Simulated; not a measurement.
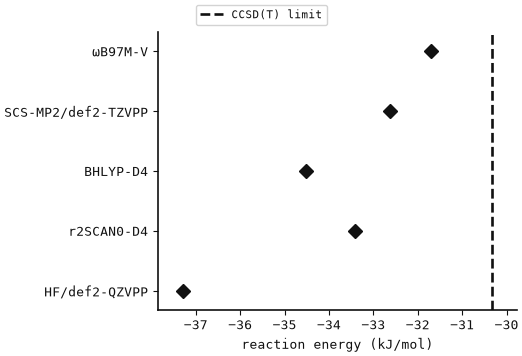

Electronic reaction energy of InN₂H₅O ([NH2][In]([NH2])[OH]) + CH₆GaN ([CH3][GaH][NH2]) → CH₆InNO ([CH3][In]([NH2])[OH]) + GaN₂H₅ ([NH2][GaH][NH2]) (SMILES in brackets) at several levels (functionals in def2-TZVPP unless a basis is named), isolated molecules at PBE0-D4 triple-zeta geometries, minima by their frequencies, no zero-point or thermal terms. The line is frozen-core CCSD(T) at the basis limit (MP2 extrapolated from triple and quadruple zeta, plus CCSD(T) less MP2 in a smaller set). The distance of SCS-MP2/def2-TZVPP to the limit includes basis error. Core potentials past Kr.

Question: What do zero-point energy and temperature add?

Answer: Zero-point change −2.0 kJ/mol; at 298.15 K and 1 bar the CCSD(T) limit plus thermal terms gives an enthalpy of reaction of −30.2 and a free energy of −36.7 kJ/mol (harmonic PBE0-D4 modes, ideal gas).

Question: Give the values.

Answer:
| level | kJ/mol | less CCSD(T) limit |
| --- | --- | --- |
| ωB97M-V | −31.7 | −1.4 |
| SCS-MP2/def2-TZVPP | −32.6 | −2.3 |
| BHLYP-D4 | −34.5 | −4.2 |
| r2SCAN0-D4 | −33.4 | −3.1 |
| HF/def2-QZVPP | −37.3 | −7.0 |
| CCSD(T) limit | −30.3 | 0.0 |

Caveats: no scalar relativity up to krypton; outer-core shells are correlated without core-valence functions, which makes the correlated values less sure; spin-orbit coupling is left out, and with In it can shift these values.
